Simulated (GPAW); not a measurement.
# free-standing square Rh monolayer, spacing 2.904 A: a list in the functional

Two starts of free-standing square Rh monolayer, spacing 2.904 A are run at each set of the functional. What moves?

Main program and level: GPAW 26.7.0; several functionals; plane waves with GPAW's PAW setups, scalar-relativistic.

## Step 1: Starting point

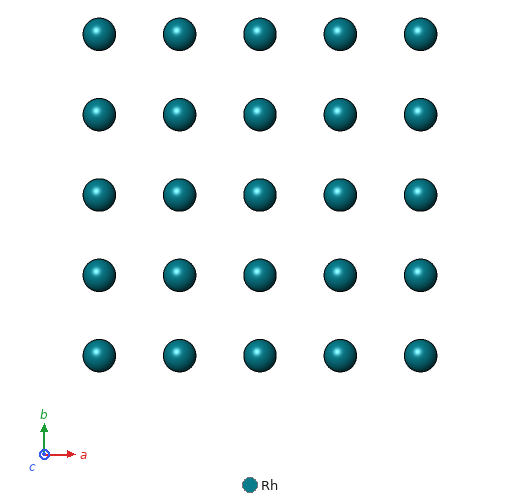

The starting structure, seen from above (rhodium blue). 4×4×1 cells are drawn. Some periodic images of atoms are drawn too.

The cell holds 1 atom: 1 Rh. Its edges and angles: a = 2.904 Å, b = 2.904 Å, c = 14.000 Å, α = 90.0°, β = 90.0°, γ = 90.0°. model lattice. Vacuum lies along c.

## Step 2: Set 1 (LDA), start ferro +

Each set takes another functional on the same cell and mesh.

The input, order1.py:

```python
import json
import numpy as np
from ase import Atoms
from ase.parallel import paropen, parprint
from gpaw import GPAW

atoms = Atoms(['Rh'],
    cell=[[2.904, 0.0, 0.0],
         [0.0, 2.904, 0.0],
         [0.0, 0.0, 14.0]],
    scaled_positions=[[0.0, 0.0, 0.5]],
    pbc=True,
    magmoms=[1.0])
atoms.calc = GPAW(mode={'name': 'pw', 'ecut': 600},
    xc='LDA',
    kpts={'size': (10, 10, 1), 'gamma': True},
    occupations={'name': 'fermi-dirac', 'width': 0.05},
    convergence={'density': 0.001, 'energy': 1e-05},
    maxiter=200,
    symmetry={'tolerance': 1e-4},
    txt='order1.txt')
e = atoms.get_potential_energy(force_consistent=True)
res = {'free_energy': e, 'energy_sigma0': atoms.get_potential_energy(), 'fermi_energy': atoms.calc.get_fermi_level()}
res['moments'] = atoms.get_magnetic_moments().tolist()
res['total'] = atoms.get_magnetic_moment()
parprint('site moments (muB):', np.round(res['moments'], 3))
parprint(f"total moment: {res['total']:.3f} muB")
parprint(f'free energy: {e:.6f} eV')
atoms.calc.write('order1.gpw')
with paropen('results.json', 'w') as f:
    json.dump(res, f)
```

Run with:

```sh
$ OMP_NUM_THREADS=1 python3 order1.py > order1.log
```

What it wrote:

```text
site moments (muB): [1.428]
total moment: 1.557 muB
free energy: -5.061771 eV

--- order1.txt ---
Input parameters:
  mode=PW(ecut=600),
  convergence={'density': 0.001, 'energy': 1e-05},
  kpts=MonkhorstPack(size=(10, 10, 1), gamma=True),
  maxiter=200,
  occupations=Occupations(name='fermi-dirac', width=0.05),
  symmetry=Symmetry(tolerance=0.0001),
  xc=XC(name='LDA')

Diagonalizing LCAO Hamiltonian
Converting LCAO to pw mode
   .------.
  /|      |
 * |      |
 | |      |
 | |      |
 | |      |
 | |      |
 | |      |
 | |      |
 | |      |
 Rh|      |
 | |      |
 | |      |
 | |      |
 | |      |
 | |      |
 | |      |
 | .------.
 |/      /
 *------*

Atoms  # Å, Bohr magnetons
|   | symbol |        x |        y |        z |    initial magnetic moments |
|---|--------|----------|----------|----------|-----------------------------|
| 0 |     Rh | 0.000000 | 0.000000 | 7.000000 | ( 0.0000,  0.0000,  1.0000) |

Unit cell  # Å
| periodic |        x |        y |         z |   lengths |    angles |
|----------|----------|----------|-----------|-----------|-----------|
|      yes | 2.904000 | 0.000000 |  0.000000 |  2.904000 | 90.000000 |
|      yes | 0.000000 | 2.904000 |  0.000000 |  2.904000 | 90.000000 |
|      yes | 0.000000 | 0.000000 | 14.000000 | 14.000000 | 90.000000 |

Number of symmetries: 16

BZ-sampling:
  Number of BZ points: 100
  Number of IBZ points: 21

  Monkhorst-Pack size: [10, 10, 1]
  Monkhorst-Pack shift: [0.05, 0.05, 0.0]

Plane wave coefficients: 4008
Cutoff: 600.0 eV

Spin-components: 2 (collinear spins)
Bands:           12
Projectors:      6
Spin-degeneracy: 1
Datatype:        complex128

Parallelization:
  kpt:    1
  domain: 1
  band:   1

Density:
  Valence electrons: 15.0
  Components: 2
  Grid points: [18 18 80]
  Charge: 0.0  # |e|

Potential:
  Grid points: [18 18 80]

[... setups left out ...]
Reference energy: -130009.130234  # eV

eigensolver:
  PPCG
  Converge bands: occupied
  niter=2

density mixing:
  MSR1-Mixer
  Pratt-step length: 0.05
  Maximum mixing coefficient: 0.75
  Old densities: 10
  SVD Regularization: 0.005
  Good broyden scale: 1.0
  Trust region scale: 1.0
  Backstep threshold: 4.0
  History deletion threshold: 6.0
  Fourier metric: weight=20.0, sigma=0.015

occupation numbers:
  Fermi-Dirac:
    width: 0.0500  # eV

poisson solver:
  ecut: 4800.0  # eV

xc functional:
  name: None

convergence criteria:
- Maximum integral of absolute [dens]ity change: 0.001 electrons / valence electron
- Maximum [total energy] change in last 3 cyles: 1e-05 eV / valence electron
- Maximum integral of absolute [eigenst]ate change: 4e-08 eV^2 / valence electron
maximum number of iterations: 200

SCF iterations
|iter     |      energy | eigst |  dens |  magmom |
|---------|-------------|-------|-------|---------|
|iter:   1|       0s |   -5.909498 | +0.28 |       |  +0.9952|
|iter:   2|       2s |   -5.571898 | -1.04 | -0.81 |  +0.9937|
|iter:   3|       4s |   -4.985864 | -0.73 | -0.88 |  +1.0784|
|iter:   4|       5s |   -5.005025 | -2.12 | -1.33 |  +1.1515|
|iter:   5|       7s |   -5.044390 | -2.20 | -1.48 |  +1.4000|
|iter:   6|       9s |   -5.047978 | -3.06 | -1.82 |  +1.4846|
|iter:   7|      11s |   -5.049334 | -3.38 | -2.25 |  +1.5749|
|iter:   8|      13s |   -5.049419 | -4.63 | -2.53 |  +1.5609|
|iter:   9|      14s |   -5.049433c| -5.19 | -3.06c|  +1.5538|
|iter:  10|      16s |   -5.049425c| -5.95 | -3.48c|  +1.5568|
|iter:  11|      18s |   -5.049424c| -6.62 | -4.35c|  +1.5570|
|iter:  12|      20s |   -5.049424c| -7.20 | -4.66c|  +1.5568|
|iter:  13|      21s |   -5.049424c| -7.64c| -5.39c|  +1.5569|

Converged in 13 steps
Energy contributions relative to reference atoms: (reference = -130009.130234)

Energy contributions:
  Kinetic:         -11.969498
  Coulomb:           8.888697
  Zero:             -0.272574
  External:          0.000000
  Xc:               -1.683702
  Entropy:          -0.024694
  Spinorbit:         0.000000
  ----------------------------
  Free energy:      -5.061771
  Extrapolated:     -5.049424

dipole moment: (-8.623455, -8.623455, 0.000002)  # |e|*Ang

Total magnetic moment: (0.000000, 0.000000, 1.556869)

Local magnetic moments
|        x |        y |        z |
|----------|----------|----------|
| 0.000000 | 0.000000 | 1.427519 |  # Rh   0

Fermi level: -3.697
Eigenvalues  # (at kpt = [0.000, 0.000, 0.000])
| band index |      eig [eV] | occ [0-1] |      eig [eV] | occ [0-1] |
|------------|---------------|-----------|---------------|-----------|
|          0 |       -49.499 |     1.000 |       -48.478 |     1.000 |
|          1 |       -49.472 |     1.000 |       -48.478 |     1.000 |
|          2 |       -49.472 |     1.000 |       -48.393 |     1.000 |
|          3 |        -7.215 |     1.000 |        -6.815 |     1.000 |
|          4 |        -6.664 |     1.000 |        -5.992 |     1.000 |
|          5 |        -5.102 |     1.000 |        -4.257 |     1.000 |
|          6 |        -4.280 |     1.000 |        -3.257 |     0.000 |
|          7 |        -4.280 |     1.000 |        -3.257 |     0.000 |
|          8 |        -3.795 |     0.878 |        -2.765 |     0.000 |
|          9 |        -1.587 |     0.000 |        -1.367 |     0.000 |
|         10 |         1.655 |     0.000 |         1.695 |     0.000 |
|         11 |         2.784 |     0.000 |         2.822 |     0.000 |

No gap
No difference between direct/indirect transitions
```

Elapsed: 27 s, on 1 MPI rank of Intel Xeon Platinum 8488C (Sapphire Rapids), shared host; peak memory 0.22 GiB.

Spin moment in the augmentation sphere by atom:

```
atom  spin moment in the augmentation sphere (μB)
 Rh1                                         1.43
```

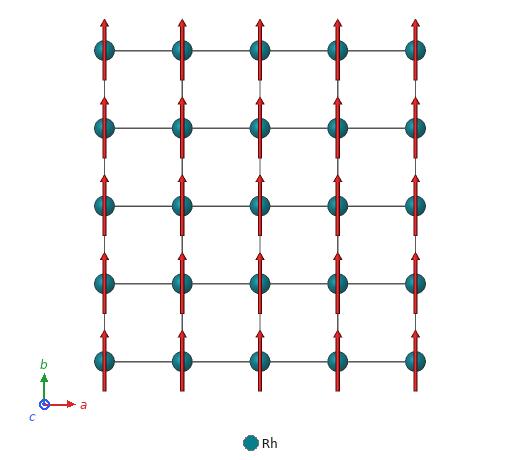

Spin moment in the augmentation sphere as arrows, the longest 1.43 μB. Up and down stand for the sign. Arrows give size and sign along the axis of quantisation, drawn up and down the page. 4×4×1 cells are drawn. Some periodic images of atoms are drawn too.

Numbers from this step:

| Item | Value |
| --- | --- |
| magnetization | 1.557 μB |
| final state | ferromagnetic |

After 13 cycles the largest moment stands at 1.43 μB.

## Step 3: Set 1 (LDA), start antiferro q=(1/2,1/2,0) +-

The second start gives the energy difference between the two end states, the quantity that is followed from set to set. Its q is in fractions of the reciprocal vectors of the first run's cell.

The input, order2.py:

```python
import json
import numpy as np
from ase import Atoms
from ase.parallel import paropen, parprint
from gpaw import GPAW

atoms = Atoms(['Rh', 'Rh'],
    cell=[[5.808, 0.0, 0.0],
         [2.904, 2.904, 0.0],
         [0.0, 0.0, 14.0]],
    scaled_positions=[[0.0, 0.0, 0.5],
         [0.5, 0.0, 0.5]],
    pbc=True,
    magmoms=[1.0, -1.0])
atoms.calc = GPAW(mode={'name': 'pw', 'ecut': 600},
    xc='LDA',
    kpts={'size': (5, 10, 1), 'gamma': True},
    occupations={'name': 'fermi-dirac', 'width': 0.05},
    convergence={'density': 0.001, 'energy': 1e-05},
    maxiter=200,
    symmetry={'tolerance': 1e-4},
    txt='order2.txt')
e = atoms.get_potential_energy(force_consistent=True)
res = {'free_energy': e, 'energy_sigma0': atoms.get_potential_energy(), 'fermi_energy': atoms.calc.get_fermi_level()}
res['moments'] = atoms.get_magnetic_moments().tolist()
res['total'] = atoms.get_magnetic_moment()
parprint('site moments (muB):', np.round(res['moments'], 3))
parprint(f"total moment: {res['total']:.3f} muB")
parprint(f'free energy: {e:.6f} eV')
atoms.calc.write('order2.gpw')
with paropen('results.json', 'w') as f:
    json.dump(res, f)
```

Run with:

```sh
$ OMP_NUM_THREADS=1 python3 order2.py > order2.log
```

What it wrote:

```text
UserWarning: Initial realspace grid (35,24,80) inconsistent with symmetries.
UserWarning: Using symmetrized grid: (35,35,80).

site moments (muB): [-0.    -0.001]
total moment: -0.001 muB
free energy: -9.857277 eV

--- order2.txt ---
Input parameters:
  mode=PW(ecut=600),
  convergence={'density': 0.001, 'energy': 1e-05},
  kpts=MonkhorstPack(size=(5, 10, 1), gamma=True),
  maxiter=200,
  occupations=Occupations(name='fermi-dirac', width=0.05),
  symmetry=Symmetry(tolerance=0.0001),
  xc=XC(name='LDA')

Diagonalizing LCAO Hamiltonian
Converting LCAO to pw mode

       Rh     Rh

Atoms  # Å, Bohr magnetons
|   | symbol |        x |        y |        z |    initial magnetic moments |
|---|--------|----------|----------|----------|-----------------------------|
| 0 |     Rh | 0.000000 | 0.000000 | 7.000000 | ( 0.0000,  0.0000,  1.0000) |
| 1 |     Rh | 2.904000 | 0.000000 | 7.000000 | ( 0.0000,  0.0000, -1.0000) |

Number of symmetries: 8

BZ-sampling:
  Number of BZ points: 50
  Number of IBZ points: 18

  Monkhorst-Pack size: [5, 10, 1]
  Monkhorst-Pack shift: [0.0, 0.05, 0.0]

Plane wave coefficients: 7923
Cutoff: 600.0 eV

Spin-components: 2 (collinear spins)
Bands:           22
Projectors:      12
Spin-degeneracy: 1
Datatype:        complex128

Parallelization:
  kpt:    1
  domain: 1
  band:   1

Density:
  Valence electrons: 30.0
  Components: 2
  Grid points: [35 35 80]
  Charge: 0.0  # |e|

Potential:
  Grid points: [35 35 80]

[... setups left out ...]
Reference energy: -260018.260467  # eV

convergence criteria:
- Maximum integral of absolute [dens]ity change: 0.001 electrons / valence electron
[...]
|iter:  17|     160s |   -9.803524c| -6.60 | -3.34c|  -0.0016|
|iter:  18|     170s |   -9.803553c| -6.19 | -3.79c|  -0.0005|
|iter:  19|     180s |   -9.803561c| -7.51c| -4.42c|  -0.0014|

Converged in 19 steps
Energy contributions relative to reference atoms: (reference = -260018.260467)

Energy contributions:
  Kinetic:         -27.049351
  Coulomb:          20.552038
  Zero:             -0.548811
  External:          0.000000
  Xc:               -2.703720
  Entropy:          -0.107432
  Spinorbit:         0.000000
  ----------------------------
  Free energy:      -9.857277
  Extrapolated:     -9.803561

dipole moment: (-34.465262, -17.232630, 0.000003)  # |e|*Ang

Total magnetic moment: (0.000000, 0.000000, -0.001448)

Local magnetic moments
|        x |        y |         z |
|----------|----------|-----------|
| 0.000000 | 0.000000 | -0.000327 |  # Rh   0
| 0.000000 | 0.000000 | -0.001316 |  # Rh   1

Fermi level: -3.848
Eigenvalues  # (at kpt = [0.000, 0.000, 0.000])
| band index |      eig [eV] | occ [0-1] |      eig [eV] | occ [0-1] |
|------------|---------------|-----------|---------------|-----------|
|          0 |       -49.211 |     1.000 |       -49.212 |     1.000 |
|        ... |               |           |               |           |
|          4 |       -48.821 |     1.000 |       -48.821 |     1.000 |
|          5 |       -48.789 |     1.000 |       -48.789 |     1.000 |
|          6 |        -7.063 |     1.000 |        -7.063 |     1.000 |
|          7 |        -6.422 |     1.000 |        -6.423 |     1.000 |
[...]
|         17 |        -1.469 |     0.000 |        -1.468 |     0.000 |
|         18 |         1.694 |     0.000 |         1.694 |     0.000 |
|         19 |         2.609 |     0.000 |         2.609 |     0.000 |
|        ... |               |           |               |           |
|         21 |         2.818 |     0.000 |         2.818 |     0.000 |

No gap
No difference between direct/indirect transitions
```

Wall time 3.3 min (1 MPI rank); peak memory 0.46 GiB.

Spin moment in the augmentation sphere by atom:

```
atom  spin moment in the augmentation sphere (μB)
 Rh1                                      -0.0003
 Rh2                                      -0.0013
```

Numbers from this step:

| Property | Result |
| --- | --- |
| final state | non-magnetic |

This start lies +133.1 meV a seeded atom from the first; its moments have collapsed.

## Step 4: Set 2 (PBE), start ferro +

order1.py is the script of step 2 with these lines changed:

```diff
@@ -14,3 +14,3 @@
 atoms.calc = GPAW(mode={'name': 'pw', 'ecut': 600},
-    xc='LDA',
+    xc='PBE',
     kpts={'size': (10, 10, 1), 'gamma': True},
```

Run with:

```sh
$ OMP_NUM_THREADS=1 python3 order1.py > order1.log
```

What it wrote:

```text
site moments (muB): [1.448]
total moment: 1.566 muB
free energy: -4.543926 eV

--- order1.txt ---
Input parameters:
  mode=PW(ecut=600),
  convergence={'density': 0.001, 'energy': 1e-05},
  kpts=MonkhorstPack(size=(10, 10, 1), gamma=True),
  maxiter=200,
  occupations=Occupations(name='fermi-dirac', width=0.05),
  symmetry=Symmetry(tolerance=0.0001),
  xc=XC(name='PBE')

Diagonalizing LCAO Hamiltonian
[...]
|          3 |        -6.744 |     1.000 |        -6.393 |     1.000 |
|          4 |        -6.232 |     1.000 |        -5.609 |     1.000 |
[...]
|          8 |        -3.522 |     0.995 |        -2.286 |     0.000 |
|          9 |        -1.250 |     0.000 |        -0.985 |     0.000 |
|         10 |         1.641 |     0.000 |         1.670 |     0.000 |
|         11 |         2.764 |     0.000 |         2.783 |     0.000 |

No gap
No difference between direct/indirect transitions


[key lines of the parts left out:]
Free energy:      -4.543926
Converged in 14 steps
dipole moment: (-8.568220, -8.568220, 0.000002)  # |e|*Ang
Fermi level: -3.259
```

Elapsed: 30 s, on 1 MPI rank; peak memory 0.24 GiB.

Read from the output:

```yaml
magnetization: 1.566 μB
final_state: ferromagnetic
largest_moment: 1.448 μB
```

The largest moment moves by +0.02 μB from set 1, at 1.2 times its CPU time.

## Step 5: Set 2 (PBE), start antiferro q=(1/2,1/2,0) +-

order2.py is the script of step 3 with these lines changed:

```diff
@@ -15,3 +15,3 @@
 atoms.calc = GPAW(mode={'name': 'pw', 'ecut': 600},
-    xc='LDA',
+    xc='PBE',
     kpts={'size': (5, 10, 1), 'gamma': True},
```

Run with:

```sh
$ OMP_NUM_THREADS=1 python3 order2.py > order2.log
```

What it wrote:

```text
UserWarning: Initial realspace grid (35,24,80) inconsistent with symmetries.
UserWarning: Using symmetrized grid: (35,35,80).

site moments (muB): [ 0.312 -0.312]
total moment: -0.000 muB
free energy: -8.728545 eV

--- order2.txt ---
Input parameters:
  mode=PW(ecut=600),
  convergence={'density': 0.001, 'energy': 1e-05},
  kpts=MonkhorstPack(size=(5, 10, 1), gamma=True),
  maxiter=200,
[...]
|          7 |        -5.951 |     1.000 |        -5.951 |     1.000 |
[...]
|         17 |        -1.089 |     0.000 |        -1.089 |     0.000 |
|         18 |         1.667 |     0.000 |         1.667 |     0.000 |
|         19 |         2.785 |     0.000 |         2.785 |     0.000 |
|        ... |               |           |               |           |
|         21 |         3.132 |     0.000 |         3.132 |     0.000 |

No gap
No difference between direct/indirect transitions


[key lines of the parts left out:]
Free energy:      -8.728545
Converged in 34 steps
dipole moment: (-34.222454, -17.111226, 0.000003)  # |e|*Ang
Fermi level: -3.384
```

Elapsed: 5.4 min, on 1 MPI rank; peak memory 0.5 GiB.

This step gave:

```
magnetization  : 0 μB
final state    : antiferromagnetic
largest moment : 0.3121 μB
```

This start lies +179.7 meV a seeded atom from the first, a change of +46.5 meV since set 1; its largest moment is 0.312 μB.

## Step 6: Set 3 (revPBE), start ferro +

order1.py is the script of step 4 with these lines changed:

```diff
@@ -14,3 +14,3 @@
 atoms.calc = GPAW(mode={'name': 'pw', 'ecut': 600},
-    xc='PBE',
+    xc='revPBE',
     kpts={'size': (10, 10, 1), 'gamma': True},
```

Run with:

```sh
$ OMP_NUM_THREADS=1 python3 order1.py > order1.log
```

What it wrote:

```text
site moments (muB): [1.449]
total moment: 1.567 muB
free energy: -4.288770 eV

--- order1.txt ---
Input parameters:
  mode=PW(ecut=600),
  convergence={'density': 0.001, 'energy': 1e-05},
  kpts=MonkhorstPack(size=(10, 10, 1), gamma=True),
  maxiter=200,
  occupations=Occupations(name='fermi-dirac', width=0.05),
  symmetry=Symmetry(tolerance=0.0001),
  xc=XC(name='revPBE')

Diagonalizing LCAO Hamiltonian
[...]
|          3 |        -6.571 |     1.000 |        -6.230 |     1.000 |
|          4 |        -6.076 |     1.000 |        -5.455 |     1.000 |
[...]
|          8 |        -3.384 |     0.996 |        -2.129 |     0.000 |
|          9 |        -1.080 |     0.000 |        -0.809 |     0.000 |
|         10 |         1.579 |     0.000 |         1.605 |     0.000 |
|         11 |         2.675 |     0.000 |         2.701 |     0.000 |

No gap
No difference between direct/indirect transitions


[key lines of the parts left out:]
Free energy:      -4.288770
Converged in 14 steps
dipole moment: (-8.552989, -8.552989, 0.000002)  # |e|*Ang
Fermi level: -3.102
```

It took 29 s on 1 MPI rank; peak memory 0.24 GiB.

Read from the output:

```yaml
magnetization: 1.567 μB
final_state: ferromagnetic
largest_moment: 1.449 μB
```

The largest moment is that of set 2, at 0.95 times its CPU time.

## Step 7: Set 3 (revPBE), start antiferro q=(1/2,1/2,0) +-

order2.py is the script of step 5 with these lines changed:

```diff
@@ -15,3 +15,3 @@
 atoms.calc = GPAW(mode={'name': 'pw', 'ecut': 600},
-    xc='PBE',
+    xc='revPBE',
     kpts={'size': (5, 10, 1), 'gamma': True},
```

Run with:

```sh
$ OMP_NUM_THREADS=1 python3 order2.py > order2.log
```

What it wrote:

```text
UserWarning: Initial realspace grid (35,24,80) inconsistent with symmetries.
UserWarning: Using symmetrized grid: (35,35,80).

site moments (muB): [ 0.717 -0.716]
total moment: 0.000 muB
free energy: -8.221650 eV

--- order2.txt ---
Input parameters:
  mode=PW(ecut=600),
  convergence={'density': 0.001, 'energy': 1e-05},
  kpts=MonkhorstPack(size=(5, 10, 1), gamma=True),
  maxiter=200,
[...]
|          8 |        -5.442 |     1.000 |        -5.442 |     1.000 |
|          9 |        -4.308 |     1.000 |        -4.308 |     1.000 |
[...]
|         18 |         1.563 |     0.000 |         1.563 |     0.000 |
|         19 |         2.677 |     0.000 |         2.677 |     0.000 |
|         20 |         3.346 |     0.000 |         3.346 |     0.000 |
|         21 |         3.552 |     0.000 |         3.552 |     0.000 |

No gap
No difference between direct/indirect transitions


[key lines of the parts left out:]
Free energy:      -8.221650
Converged in 77 steps
dipole moment: (-34.167428, -17.083717, 0.000003)  # |e|*Ang
Fermi level: -2.898
```

Run time: 13 min. Hardware: 1 MPI rank; peak memory 0.52 GiB.

This step gave:

```yaml
magnetization: 0 μB
final_state: antiferromagnetic
largest_moment: 0.7167 μB
```

This start lies +177.9 meV a seeded atom from the first, a change of -1.7 meV since set 2; its largest moment is 0.717 μB.

[end of part 1 of 2]

[Logs and program files are shortened in this print: banners, set-up blocks, solver, clock and traceback lines can be left out without a mark of their own.]

[Logs are printed without paths, hosts, clocks, repeated set-up lines and the standing remarks that a program may print on its own settings, such as how far it seeks lower states.]

[Hosts, paths, dates, database ids (printed as entryN), source tags and the programs' standing remarks are cut or masked in the printed files.]

[Where a cell is said to come from a database of computed structures, the database is the Materials Project.]
